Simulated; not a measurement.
Single-point calculation, with input and output: SrRe

- system: SrRe (P1, 2 atoms in the cell)
- method: DFT, r2SCAN, all-electron PAW with datasets made for the crystal, scalar-relativistic

It belongs to a series of runs on one base structure; here: atom 2 (Sr) moved by [0.035355, 0.035355, 0.0] Å, crystal datasets.

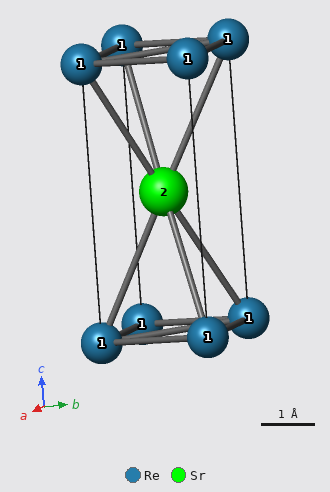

**Figure 1.** The structure (ball-and-stick view of the reduced cell, seen slightly off an axis; atoms are numbered from 1 in the order of the input). Near neighbours in the crystal (not all of them lie inside the picture): Re has 6 Re at 2.94 Å and 6 Sr at 3.22 to 3.27 Å; Sr has 6 Re at 3.22 to 3.27 Å and 6 Sr at 2.94 Å.

## Outcome

| quantity | value |
| --- | --- |
| outcome | refused by the program |
| space group (tolerance 0.01 Å) | P1 (1) |
| hardware | 1 thread of Arm Neoverse V1, 24 GiB of memory available, shared host |

## Diagnosis

The program refused the input: “memory limit exceeded: the `scf loop` phase needs 2.28 GiB against the run's memory maximum of 2.00 GiB; largest carriers: site augmentations 1.58 GiB, unmodelled-tail allowance 0.28 GiB, ion tables 0.25 GiB, wavefunctions 0.09 GiB, density mixer 0.03 GiB …”

## The input
```yaml
crystal:
  lattice:
    - [1.4716558829, -0.8496609202, 5.5182657945]
    - [0.0, 1.6993218403, 5.5182657945]
    - [-1.4716558829, -0.8496609202, 5.5182657945]
  atoms:
    - { symbol: Re, position: [0.0, 0.0, 0.0] }
    - { symbol: Sr, position: [0.5050768598, 0.513870239, 0.4810529012] }
kpoints:
  mp_grid: { grid: [12, 12, 12] }
scf:
  occupations: { method: fermi_dirac, width: 0.05 }
hamiltonian:
  xc: r2scan
  pseudopotentials: { kind: all_electron, datasets: crystal }
output:
  forces: true
  stress: true
  eigenvalues: true
  efg: { contact_densities: true }
```

Launched with:
```bash
dft run input.yaml --threads 1 --pin off --max-ram 2048MiB --backend cpu --events-out ev --progress --plain --runs-dir out
```

## Log
```
basis.fft_grid_basis auto: the FFT boxes are laid along the combinations [[1, 0, -1], [0, 1, -1], [0, 0, 1]] of the cell's own vectors, 2.943, 2.943 and 5.774 Å long. The dense box has 24×24×45 points. Along the cell's own vectors, as sized, it would have 45×45×45, 3.52 times as many. basis.fft_grid_basis: typed keeps the cell's own vectors: state it where this run's energies or levels are differenced outside the engine with another run's, or held beside a run that keeps those vectors.
hamiltonian.pseudopotentials.datasets: crystal makes datasets for this crystal and solves the spheres of its atoms anew in each pass: cutoff 260.0 eV, the density's 1820.0 eV; recipe 0f4434a8ac06.33.16, for an error of 0.50 meV an atom under PBE, 1.0 meV for the cell; an energy difference from a run of another recipe may be off by several times the error for the cell, under r2SCAN by more, where some 0.1 meV an atom stays at smaller errors; Sr in spheres of 1.376 Å, 10 of its electrons in bands; Re in spheres of 1.376 Å, 15 of its electrons in bands
Sr, Re: output.efg is read without spin–orbit coupling, which moves field gradients at and beside such atoms by some per cent and up to a factor of two; PAW files take it under magnetization.noncollinear and magnetization.spin_orbit
Engine: dft, aarch64-unknown-linux-gnu
Pseudopotentials: kind: all_electron
Pseudopotential: Re, paw, valence charge 15, recommended cutoff 260 eV (normal), crystal/all_electron/r2scan/scalar/gaussian/Re, Koelling and Harmon's equation, gaussian nucleus
Pseudopotential: Sr, paw, valence charge 10, recommended cutoff 260 eV (normal), crystal/all_electron/r2scan/scalar/gaussian/Sr, Koelling and Harmon's equation, gaussian nucleus
Functional definition: r2SCAN
  parameter k0 = 0.174
  parameter k1 = 0.065
  parameter a1 = 4.9479
  exchange = r2scan_x(k0 = k0, k1 = k1, a1 = a1)
  correlation = r2scan_c
Error: memory limit exceeded: the `scf loop` phase needs 2.28 GiB against the run's memory maximum of 2.00 GiB; largest carriers: site augmentations 1.58 GiB, unmodelled-tail allowance 0.28 GiB, ion tables 0.25 GiB, wavefunctions 0.09 GiB, density mixer 0.03 GiB; this run sums exchange and correlation above basis.xc_grid: 1 (its plan line states the level, which a resume's fixed deck keeps): xc box scratch, where this phase holds it, is freed by typing basis.xc_grid: 1 where that is served, the dense box, on which forces and the stress change with where the atoms sit on the grid; above 1 it holds sets of fields, each of the dense FFT grid's size, one where xc_sum_sets_ram_shed is told, and more where that grid is small for the threads, which a lower --threads can ease, or where more sets divide its points along the first axis more evenly among the threads; basis.xc_grid: 2 can take less where it holds more than four sets; beside a kernel that the sum folds it holds no such fields, which stand under nonlocal-correlation fold; on files that bring a core charge a lower level frees more under converged xc re-evaluation or converged xc re-evaluation excess, where this phase holds it, and far more under ion tables or, behind the SCF, source scf tables, which hold that charge on the exchange–correlation grid, the cube of the level in points for each point of the dense grid (where the key is left out runs that use forces, runs that use the stress, dielectric runs by a finite field, finite-displacement phonons, runs of phonons.displacement_patterns under a GGA or a meta-GGA, phonons by method: dfpt, dielectric runs by the response, runs on support functions, runs on PAW files under a meta-GGA or a hybrid on one, runs at kind: all_electron or under a hybrid on a GGA, runs under a text's formulas of a gradient, and runs on PAW files that evaluate rPW86 or Becke's exchange or LYP's correlation can take a finer level, which can go by the root key accuracy; a number is taken as typed; a frozen pass over a finer state takes that state's level too); a lower level also moves a phonon response's frequencies, a U that a linear-response series measures and a field's Born charges, by the response (dielectric, § Limitations, in the input reference) or by a finite field; with basis.ecutrho_ratio left out a phonons.method: dfpt run under a GGA can take a denser grid at level 1, and more memory; under checkpoint.post_process_only, output.atomic_orbital_hamiltonian's pass stands at its saved state's level: that level is lowered only in the run that saves the state, and a lower --threads takes less chiefly on a dense grid that is small for the threads; a later phase of this entry needs more than this one; wavefunction blocks cannot be spilled: a run that solves its atoms' spheres anew in each pass reads every wavefunction block at once
with nothing else changed it takes a maximum of at least 2.28 GiB, with nothing to spare, and 2.51 GiB leaves up to a tenth: --max-ram 2.51GiB where that set the maximum, else more of the term that did, and with no share typed, where 2.51 GiB is over 0.88 of the host's memory or its container's limit, a share of 0.88 or more that holds the maximum too (--max-ram-frac F), where one does; The budget is ten elevenths of this run's memory maximum, which was set by `override`, `--max-ram`. Only more of that lifts it, as far as the next of its terms, where there is one: `probe`, the memory found free on the host or within its container's limit (plus what this process already holds); `hard-limit-fraction`, `--max-ram-frac`'s share of the host's memory or its container's limit, at most the whole. Or run on fewer --threads (every phase holds memory for each worker), or reduce the deck (k-points, bands, cutoff, basis.xc_grid; a resume cannot: its deck is fixed); --dry-run prints the memory plan (there is none under scf.eigensolver.kind: dense, nor of a phonons: deck that is refused for the q-mesh of its integrals; under relax.cell it leaves out what runs after the relaxation; the manual's page Python interface lists what else it leaves out, under The engine at run.memory_plan())
```

The run behind this (2 atoms in its input) lasted 1.2 s of wall time on one thread of Arm Neoverse V1. The machine was shared, and the program was a development build.
